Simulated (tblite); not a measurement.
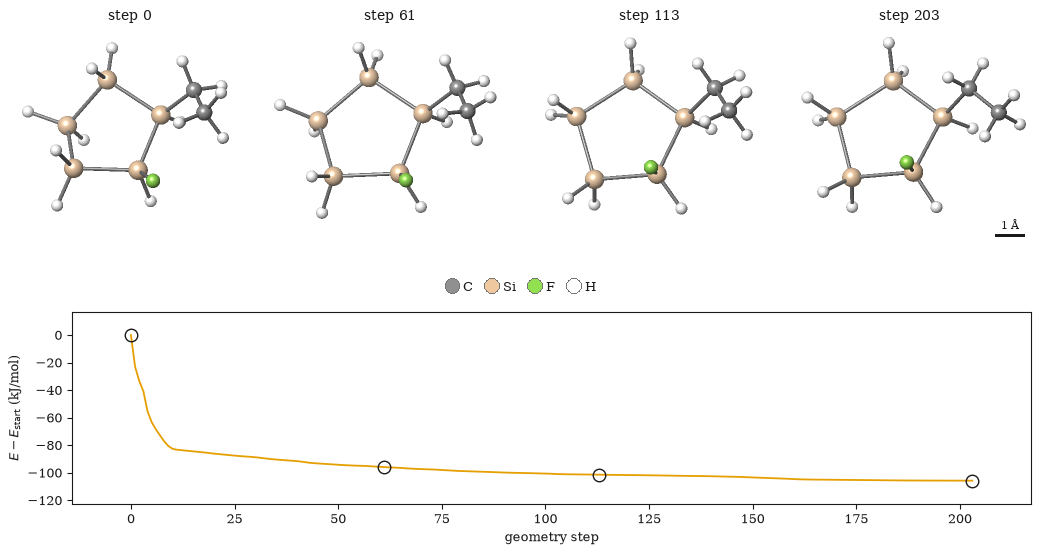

Frames of a relaxation of C₂H₁₃FSi₅, marked on the history of the run. The picture is a ball-and-stick view, seen at a tilt.

All numbers below come from tblite 0.8.0, GFN2-xTB geometry optimisation, gas phase. 

**Describe the path.**

The energy falls by 105.7 kJ/mol in 203 geometry steps. An H atom moves most after the best rigid fit: 1.75 Å. By element the largest moves are H 1.75 Å, F 1.16 Å, Si 0.59 Å, C 0.52 Å. Among the contacts that change: Si–Si 2.212 → 2.345 Å, Si–Si 2.235 → 2.339 Å, C–Si 1.831 → 1.912 Å, F–Si 1.683 → 1.635 Å. Bond angles that change, for instance: Si–Si–H 105.9° → 118.4°, Si–Si–H 108.3° → 118.9°, H–Si–H 113.6° → 103.2°. Among other motions, torsion angles change about Si–Si by about 70°, Si–Si by about 65°, C–Si by about 55°. The run took 3 s on 1 thread of Arm Neoverse V1 (shared host). From step 0 to 61: an H atom moves most (1.07 Å), energy −95.9 kJ/mol. From step 61 to 113: an H atom moves most (1.19 Å), energy −5.55 kJ/mol. From step 113 to 203: an H atom moves most (0.94 Å), energy −4.32 kJ/mol.
